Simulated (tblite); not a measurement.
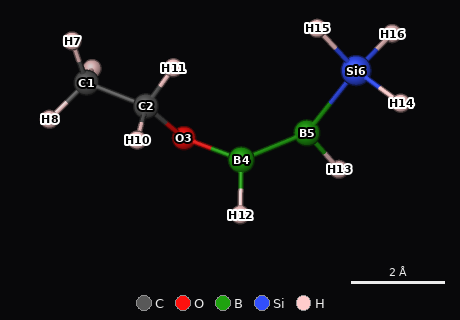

C₂H₁₀B₂OSi, before the relaxation. Style: ball-and-stick. Shown at a tilt.

The calculation used tblite, GFN2-xTB geometry optimisation, gas phase.

```xyz
16

C    -2.8906   -0.2935   -0.2858
C    -1.6226    0.0521    0.4173
O    -0.6885   -0.9857    0.4919
B     0.5287   -0.6122    1.1753
B     1.9367   -0.7100    0.2970
Si    2.8169    0.9280   -0.3353
H    -3.3093    0.6404   -0.7227
H    -3.6325   -0.7097    0.4513
H    -2.7128   -1.0103   -1.1180
H    -1.8172    0.3554    1.4941
H    -1.1294    0.9171   -0.0601
H     0.5750   -1.0094    2.3212
H     2.7241   -1.5502    0.6269
H     3.7590    1.3815    0.7006
H     1.8579    1.9681   -0.6681
H     3.5970    0.6474   -1.5296
```

Where does the relaxation end?

After 157 geometry steps the energy has fallen by 1.584 eV. H7 moves most after the best rigid fit: 1.58 Å. By element the largest moves are H 1.58 Å, O 1.23 Å, B 0.65 Å, Si 0.58 Å, C 0.53 Å. Near-neighbour distances that change, for instance: O3–B4 1.445 → 1.337 Å, C1–H8 1.126 → 1.088 Å, C2–H10 1.135 → 1.098 Å, C1–C2 1.491 → 1.525 Å. Among the angles between lasting bonds that change: C2–O3–B4 113.3° → 124.9°, O3–B4–B5 116.6° → 124.8°, H14–Si6–H15 111.3° → 103.9°. Among other motions, groups turn about C2–O3 by about 75°, C1–C2 by about 25°.

The structure at the end:

```xyz
16

C    -2.9118   -0.7390   -0.0018
C    -1.9484    0.4167    0.2462
O    -0.6433    0.0597   -0.1484
B     0.3644   -0.2058    0.6894
B     1.8845   -0.6236    0.2264
Si    3.2880    0.7115   -0.0769
H    -3.9262   -0.4387    0.2467
H    -2.6345   -1.5934    0.6119
H    -2.8745   -1.0360   -1.0472
H    -1.9655    0.6981    1.3077
H    -2.2428    1.2853   -0.3551
H     0.1627   -0.0982    1.8697
H     2.2208   -1.7490    0.1797
H     4.3107    0.7038    0.9867
H     2.8664    2.1213   -0.1534
H     4.0418    0.4962   -1.3256
```

After the run, drawn alike:

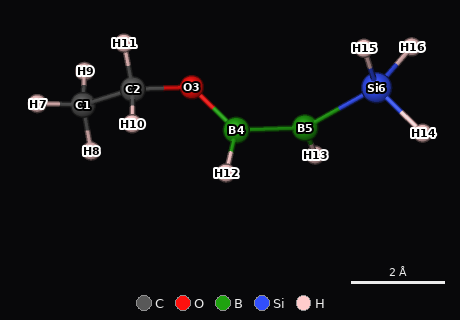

Cost: the GFN2-xTB geometry optimisation behind this (16 atoms in its input) took 1.4 s on one thread of Arm Neoverse N1, with a peak memory of 0.18 GiB. The host was shared with other jobs.
